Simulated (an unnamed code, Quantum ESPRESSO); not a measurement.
# Tuning the work function of Fe(100), part 5 of 9

Aim: how a monolayer of each of several elements shifts the work function of Fe(100).

Quantum ESPRESSO 7.5; plane-wave DFT, PBE, GBRV ultrasoft pseudopotentials; geometry by the unnamed code with PAW datasets.

So far. Step 6 (Ground state, O overlayer): The covered face stands at 4.39 eV against 3.86 eV when clean. Step 6 (Ground state, O overlayer): Inside the slab this potential holds the local part of the pseudopotentials, which can be repulsive at the nuclei; only its value in the vacuum has a meaning of its own.

## 7. Projections on atomic orbitals, O overlayer

O.pdos.in reads:

```
&projwfc
  prefix = 'O.esm'
  outdir = './out'
  filpdos = 'O.pdos'
  Emin = -12.118
  Emax = -0.118
  DeltaE = 0.1
  ngauss = 0
  degauss = 0.01
/
```

Launch:

```
$ OMP_NUM_THREADS=1 mpirun -n 4 projwfc.x -in O.pdos.in > O.pdos.out
```

Numbers of over 12 decimals in the logs are rounded to 6 here.

The log of the run:

```text
[banner, memory and clock lines left out]
Program PROJWFC v.7.5 starts

          URL

     ./out/O.esm.save/

     IMPORTANT: XC functional enforced from input :
     Exchange-correlation= PBE
                           (   1   4   3   4   0   0   0)
     Any further DFT definition will be discarded
     Please, verify this is what you really want

     Check: negative core charge=   -0.000029

     negative rho (up, down):  4.991E-04 1.440E-03

     Gaussian broadening (read from input): ngauss,degauss=   0    0.010000

     Calling projwave ....
     one sub-group per band group will be used

     linear algebra parallelized on   4 procs

  Problem Sizes
  natomwfc =           69
  nx       =           35
  nbnd     =           52
  nkstot   =           30
  npwx     =         1539
  nkb      =          103

     Atomic states used for projection
     (read from pseudopotential files):

     state #   1: atom   1 (Fe ), wfc  1 (l=0 m= 1)
     state #   2: atom   1 (Fe ), wfc  2 (l=1 m= 1)
     state #   3: atom   1 (Fe ), wfc  2 (l=1 m= 2)
     state #   4: atom   1 (Fe ), wfc  2 (l=1 m= 3)
     state #   5: atom   1 (Fe ), wfc  3 (l=2 m= 1)
     state #   6: atom   1 (Fe ), wfc  3 (l=2 m= 2)
     state #   7: atom   1 (Fe ), wfc  3 (l=2 m= 3)
     state #   8: atom   1 (Fe ), wfc  3 (l=2 m= 4)
     state #   9: atom   1 (Fe ), wfc  3 (l=2 m= 5)
     state #  10: atom   1 (Fe ), wfc  4 (l=0 m= 1)
     state #  11: atom   1 (Fe ), wfc  5 (l=1 m= 1)
     state #  12: atom   1 (Fe ), wfc  5 (l=1 m= 2)
     state #  13: atom   1 (Fe ), wfc  5 (l=1 m= 3)
     state #  14: atom   2 (Fe ), wfc  1 (l=0 m= 1)
     state #  15: atom   2 (Fe ), wfc  2 (l=1 m= 1)
     state #  16: atom   2 (Fe ), wfc  2 (l=1 m= 2)
     state #  17: atom   2 (Fe ), wfc  2 (l=1 m= 3)
     state #  18: atom   2 (Fe ), wfc  3 (l=2 m= 1)
     state #  19: atom   2 (Fe ), wfc  3 (l=2 m= 2)
     state #  20: atom   2 (Fe ), wfc  3 (l=2 m= 3)
     state #  21: atom   2 (Fe ), wfc  3 (l=2 m= 4)
     state #  22: atom   2 (Fe ), wfc  3 (l=2 m= 5)
     state #  23: atom   2 (Fe ), wfc  4 (l=0 m= 1)
     state #  24: atom   2 (Fe ), wfc  5 (l=1 m= 1)
     state #  25: atom   2 (Fe ), wfc  5 (l=1 m= 2)
     state #  26: atom   2 (Fe ), wfc  5 (l=1 m= 3)
     state #  27: atom   3 (Fe ), wfc  1 (l=0 m= 1)
     state #  28: atom   3 (Fe ), wfc  2 (l=1 m= 1)
     state #  29: atom   3 (Fe ), wfc  2 (l=1 m= 2)
     state #  30: atom   3 (Fe ), wfc  2 (l=1 m= 3)
     state #  31: atom   3 (Fe ), wfc  3 (l=2 m= 1)
     state #  32: atom   3 (Fe ), wfc  3 (l=2 m= 2)
     state #  33: atom   3 (Fe ), wfc  3 (l=2 m= 3)
     state #  34: atom   3 (Fe ), wfc  3 (l=2 m= 4)
     state #  35: atom   3 (Fe ), wfc  3 (l=2 m= 5)
     state #  36: atom   3 (Fe ), wfc  4 (l=0 m= 1)
     state #  37: atom   3 (Fe ), wfc  5 (l=1 m= 1)
     state #  38: atom   3 (Fe ), wfc  5 (l=1 m= 2)
     state #  39: atom   3 (Fe ), wfc  5 (l=1 m= 3)
     state #  40: atom   4 (Fe ), wfc  1 (l=0 m= 1)
     state #  41: atom   4 (Fe ), wfc  2 (l=1 m= 1)
     state #  42: atom   4 (Fe ), wfc  2 (l=1 m= 2)
     state #  43: atom   4 (Fe ), wfc  2 (l=1 m= 3)
     state #  44: atom   4 (Fe ), wfc  3 (l=2 m= 1)
     state #  45: atom   4 (Fe ), wfc  3 (l=2 m= 2)
     state #  46: atom   4 (Fe ), wfc  3 (l=2 m= 3)
     state #  47: atom   4 (Fe ), wfc  3 (l=2 m= 4)
     state #  48: atom   4 (Fe ), wfc  3 (l=2 m= 5)
     state #  49: atom   4 (Fe ), wfc  4 (l=0 m= 1)
     state #  50: atom   4 (Fe ), wfc  5 (l=1 m= 1)
     state #  51: atom   4 (Fe ), wfc  5 (l=1 m= 2)
     state #  52: atom   4 (Fe ), wfc  5 (l=1 m= 3)
     state #  53: atom   5 (Fe ), wfc  1 (l=0 m= 1)
     state #  54: atom   5 (Fe ), wfc  2 (l=1 m= 1)
     state #  55: atom   5 (Fe ), wfc  2 (l=1 m= 2)
     state #  56: atom   5 (Fe ), wfc  2 (l=1 m= 3)
     state #  57: atom   5 (Fe ), wfc  3 (l=2 m= 1)
     state #  58: atom   5 (Fe ), wfc  3 (l=2 m= 2)
     state #  59: atom   5 (Fe ), wfc  3 (l=2 m= 3)
     state #  60: atom   5 (Fe ), wfc  3 (l=2 m= 4)
     state #  61: atom   5 (Fe ), wfc  3 (l=2 m= 5)
     state #  62: atom   5 (Fe ), wfc  4 (l=0 m= 1)
     state #  63: atom   5 (Fe ), wfc  5 (l=1 m= 1)
     state #  64: atom   5 (Fe ), wfc  5 (l=1 m= 2)
     state #  65: atom   5 (Fe ), wfc  5 (l=1 m= 3)
     state #  66: atom   6 (O  ), wfc  1 (l=0 m= 1)
     state #  67: atom   6 (O  ), wfc  2 (l=1 m= 1)
     state #  68: atom   6 (O  ), wfc  2 (l=1 m= 2)
     state #  69: atom   6 (O  ), wfc  2 (l=1 m= 3)

[... projections of each state ...]
Lowdin Charges:

     Atom #   1: total charge =  15.7798, s =  2.5066, p =  6.9413, d =  6.3319,
                 spin up      =   9.4668, s =  1.2580,
                 spin up      =   9.4668, p =  3.4727, pz=  1.1301, px=  1.1713, py=  1.1713,
                 spin up      =   9.4668, d =  4.7361, dz2=  0.9605, dxz=  0.9515, dyz=  0.9515, dx2-y2=  0.9361, dxy=  0.9365,
                 spin down    =   6.3130, s =  1.2486,
                 spin down    =   6.3130, p =  3.4686, pz=  1.1009, px=  1.1838, py=  1.1838,
                 spin down    =   6.3130, d =  1.5958, dz2=  0.2732, dxz=  0.3171, dyz=  0.3171, dx2-y2=  0.2911, dxy=  0.3973,
                 polarization =   3.1539, s =  0.0095, p =  0.0042, d =  3.1402,
     Atom #   2: total charge =  16.0515, s =  2.4187, p =  7.2513, d =  6.3815,
                 spin up      =   9.2544, s =  1.1944,
                 spin up      =   9.2544, p =  3.5520, pz=  1.1930, px=  1.1795, py=  1.1795,
                 spin up      =   9.2544, d =  4.5080, dz2=  0.9109, dxz=  0.8887, dyz=  0.8887, dx2-y2=  0.9112, dxy=  0.9085,
                 spin down    =   6.7971, s =  1.2243,
                 spin down    =   6.7971, p =  3.6993, pz=  1.2420, px=  1.2287, py=  1.2287,
                 spin down    =   6.7971, d =  1.8735, dz2=  0.2709, dxz=  0.4566, dyz=  0.4566, dx2-y2=  0.2561, dxy=  0.4332,
                 polarization =   2.4572, s = -0.0299, p = -0.1474, d =  2.6345,
     Atom #   3: total charge =  15.9616, s =  2.4049, p =  7.1993, d =  6.3574,
                 spin up      =   9.2758, s =  1.1924,
                 spin up      =   9.2758, p =  3.5245, pz=  1.1721, px=  1.1762, py=  1.1762,
                 spin up      =   9.2758, d =  4.5589, dz2=  0.9378, dxz=  0.9049, dyz=  0.9049, dx2-y2=  0.9183, dxy=  0.8930,
                 spin down    =   6.6858, s =  1.2125,
                 spin down    =   6.6858, p =  3.6748, pz=  1.2231, px=  1.2258, py=  1.2258,
                 spin down    =   6.6858, d =  1.7985, dz2=  0.2302, dxz=  0.4353, dyz=  0.4353, dx2-y2=  0.2684, dxy=  0.4295,
                 polarization =   2.5900, s = -0.0202, p = -0.1502, d =  2.7603,
     Atom #   4: total charge =  15.9474, s =  2.3961, p =  7.1797, d =  6.3716,
                 spin up      =   9.2847, s =  1.1855,
                 spin up      =   9.2847, p =  3.5177, pz=  1.1784, px=  1.1697, py=  1.1697,
                 spin up      =   9.2847, d =  4.5815, dz2=  0.8810, dxz=  0.9294, dyz=  0.9294, dx2-y2=  0.9316, dxy=  0.9100,
                 spin down    =   6.6627, s =  1.2106,
                 spin down    =   6.6627, p =  3.6620, pz=  1.2019, px=  1.2300, py=  1.2300,
                 spin down    =   6.6627, d =  1.7901, dz2=  0.2642, dxz=  0.4140, dyz=  0.4140, dx2-y2=  0.2706, dxy=  0.4273,
                 polarization =   2.6220, s = -0.0251, p = -0.1443, d =  2.7913,
     Atom #   5: total charge =  15.5304, s =  2.3538, p =  6.9474, d =  6.2292,
                 spin up      =   9.4475, s =  1.1814,
                 spin up      =   9.4475, p =  3.4769, pz=  1.1500, px=  1.1635, py=  1.1635,
                 spin up      =   9.4475, d =  4.7892, dz2=  0.9529, dxz=  0.9551, dyz=  0.9551, dx2-y2=  0.9823, dxy=  0.9437,
                 spin down    =   6.0829, s =  1.1724,
                 spin down    =   6.0829, p =  3.4705, pz=  1.1395, px=  1.1655, py=  1.1655,
                 spin down    =   6.0829, d =  1.4400, dz2=  0.1667, dxz=  0.4496, dyz=  0.4496, dx2-y2=  0.2085, dxy=  0.1656,
                 polarization =   3.3646, s =  0.0091, p =  0.0064, d =  3.3492,
     Atom #   6: total charge =   6.3515, s =  1.6402, p =  4.7113, d =  0.0000,
                 spin up      =   3.3005, s =  0.8322,
                 spin up      =   3.3005, p =  2.4683, pz=  0.8456, px=  0.8114, py=  0.8114,
                 spin up      =   3.3005, d =  0.0000, dz2=  0.0000, dxz=  0.0000, dyz=  0.0000, dx2-y2=  0.0000, dxy=  0.0000,
                 spin down    =   3.0509, s =  0.8079,
                 spin down    =   3.0509, p =  2.2430, pz=  0.7691, px=  0.7370, py=  0.7370,
                 spin down    =   3.0509, d =  0.0000, dz2=  0.0000, dxz=  0.0000, dyz=  0.0000, dx2-y2=  0.0000, dxy=  0.0000,
                 polarization =   0.2496, s =  0.0243, p =  0.2253, d =  0.0000,
     Spilling Parameter:   0.0044

Note: The following floating-point exceptions are signalling: IEEE_DIVIDE_BY_ZERO IEEE_UNDERFLOW_FLAG
Note: The following floating-point exceptions are signalling: IEEE_DIVIDE_BY_ZERO IEEE_UNDERFLOW_FLAG
Note: The following floating-point exceptions are signalling: IEEE_DIVIDE_BY_ZERO IEEE_UNDERFLOW_FLAG
Note: The following floating-point exceptions are signalling: IEEE_DIVIDE_BY_ZERO IEEE_UNDERFLOW_FLAG
```

This step gave:

| Quantity | Value |
| --- | --- |
| spilling of the projection | 0.0044 |

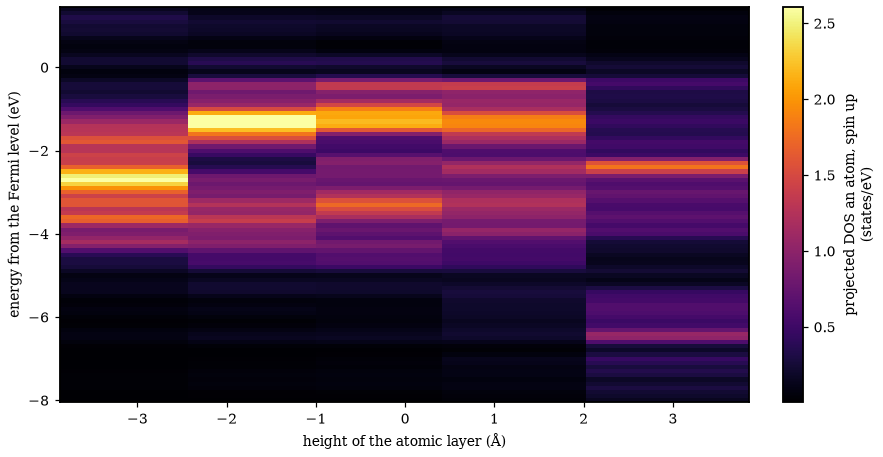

Projected DOS an atom, spin up over height of the atomic layer and energy from the Fermi level. Columns are the atomic layers from the bottom up.

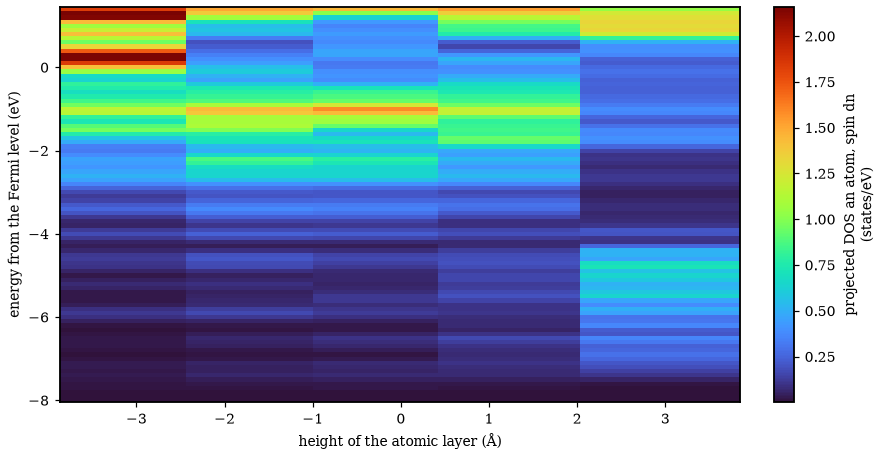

Projected DOS an atom, spin dn over height of the atomic layer and energy from the Fermi level. Columns are the atomic layers from the bottom up.

The atomic orbitals miss 0.4 % of the occupied states; for empty states the projections can miss much more.

## 8. Relaxation with the unnamed code, S overlayer

Level of this step: plane-wave DFT, PBE, unnamed-code PAW (unnamed code).

System of this step: Fe(100), 5 layers, one monolayer of S on hollow sites. The cell holds 6 atoms: 5 Fe and 1 S. Its edges and angles: a = 2.870 Å, b = 2.870 Å, c = 24.740 Å, α = 90.0°, β = 90.0°, γ = 90.0°. It derives from Fe. Vacuum lies along c.

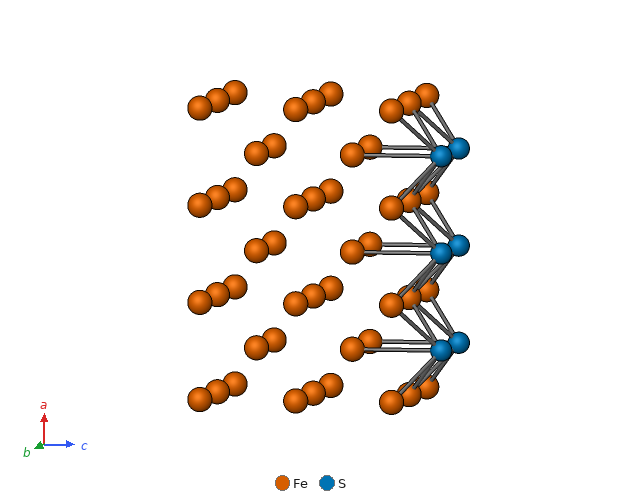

The cell of this step (iron orange, sulfur blue). 3×2×1 cells are drawn. Some periodic images of atoms are drawn too.

input.yaml reads:

```yaml
crystal:
  lattice:
    - [2.87, 0.0, 0.0]
    - [0.0, 2.87, 0.0]
    - [0.0, 0.0, 24.74]
  atoms:
    - { symbol: Fe, position: [0.0, 0.0, 0.3354890865], spin: 2.5 }
    - { symbol: Fe, position: [0.5, 0.5, 0.3934923201], spin: 2.5 }
    - { symbol: Fe, position: [0.0, 0.0, 0.4514955538], spin: 2.5 }
    - { symbol: Fe, position: [0.5, 0.5, 0.5094987874], spin: 2.5 }
    - { symbol: Fe, position: [0.0, 0.0, 0.567502021], spin: 2.5 }
    - { symbol: S, position: [0.5, 0.5, 0.6169810802] }
magnetization:
  spin_polarized: true
kpoints:
  mp_grid: { grid: [8, 8, 1] }
hamiltonian:
  xc: pbe
scf:
  occupations: { method: fermi_dirac, width: 0.1 }
  convergence: { dr2_threshold: 1.0e-08 }
efield:
  axis: 3
  dipole_correction: true
  ramp_position: 0.97
  ramp_width: 0.04
relax:
  f_tol: 0.01
  constraints: [{ sites: [0, 1, 2] }]
output:
  write_potential: true
  write_density: true
  volumetric_format: npy
```

Launch:

```
$ dft run input.yaml --threads 4 --pin off --max-ram 8192MiB --backend cpu --events-out ev --progress --plain --runs-dir out
```

The log of the run:

```text
[...]
Crystal: 6 atoms, lattice volume = 203.781 Å³
Basis set: ecut = 420 eV, 3991 PW (Γ), exchange–correlation on 40×40×360 points (8 copies of the dense FFT grid, shifted against one another)
Bands: 60, of which v1, the nominal top of the filled ones, is band 43 counted from 1 (42 counted from 0)
[...]
F+E_penalty+E_count = -23303.64715926 eV   max|allowed force component| = 1.829e-3 eV/Å
  atoms:
    - { symbol: Fe, position: [0.0, 0.0, 0.335489] }
    - { symbol: Fe, position: [0.5, 0.5, 0.3934923201] }
    - { symbol: Fe, position: [0.0, 0.0, 0.451496] }
    - { symbol: Fe, position: [0.5, 0.5, 0.507806] }
    - { symbol: Fe, position: [0, 0.0, 0.569083] }
    - { symbol: S, position: [0.5, 0.5, 0.610512] }
[key lines of the parts left out:]
SCF converged after 14 iterations
Magnetization: 11.8801 μB (48.9401 up, 37.0599 down)
Free energy (F): -23303.647159 eV
Fermi energy:    3.314683 eV
Dipole field:    D = -0.030890 V/Å  (p = -0.034788 e·Å, saw-weighted, corrected)
Work function:   Φ+ = 4.6427 eV   Φ− = 3.8784 eV
```

Run time: 67 s. Hardware: 4 threads; peak memory 0.72 GiB; 4.3 min of CPU time.

The steps of the relaxation:

```csv
step,energy less that of the first step (eV),largest force component (eV/Å)
1,0.0000,1.3438
2,-0.0848,0.9495
3,-0.1339,0.3813
4,-0.1411,0.1356
5,-0.1421,0.0018
```

The atoms that moved most (Å):

```csv
atom,dx,dy,dz,length
S6,0.000,0.000,-0.160,0.160
Fe4,0.000,0.000,-0.042,0.042
Fe5,0.000,0.000,0.039,0.039
```

Final coordinates:

```xyz
6
Lattice="2.8700 0.0000 0.0000 0.0000 2.8700 0.0000 0.0000 0.0000 24.7400" Properties=species:S:1:pos:R:3
Fe    0.0000    0.0000    8.3000
Fe    1.4350    1.4350    9.7350
Fe    0.0000    0.0000   11.1700
Fe    1.4350    1.4350   12.5631
Fe    0.0000    0.0000   14.0791
S     1.4350    1.4350   15.1041
```

The relaxation lowers the energy by 24 meV an atom. Held were the atoms numbered 1, 2 and 3; the forces quoted are those on the free ones.

Read from the output:

- free energy: -23303.6472 eV
- energy at zero smearing: -23303.5552 eV
- smearing term TS: 0.1840 eV
- Fermi energy: 3.315 eV
- magnetization: 11.88 μB
- absolute magnetization: 12.53 μB
- site moments: 2.966, 2.450, 2.476, 2.512, 1.498, -0.03501 μB
- work function of the upper face: 4.643 eV
- work function of the lower face: 3.878 eV
- dipole along the normal: -0.03479 e·Å

(Part 5 of 9 ends here.)

[Logs are printed without paths, hosts, clocks, repeated set-up lines and the standing remarks that a program may print on its own settings, such as how far it seeks lower states.]

[Hosts, paths, dates, database ids (printed as entryN), source tags and the programs' standing remarks are cut or masked in the printed files.]

[Maps of the electrostatic potential energy from the unnamed code leave out the sawtooth potential of an applied field or a dipole correction, so their vacuum need not be flat; planar profiles and work functions include it.]
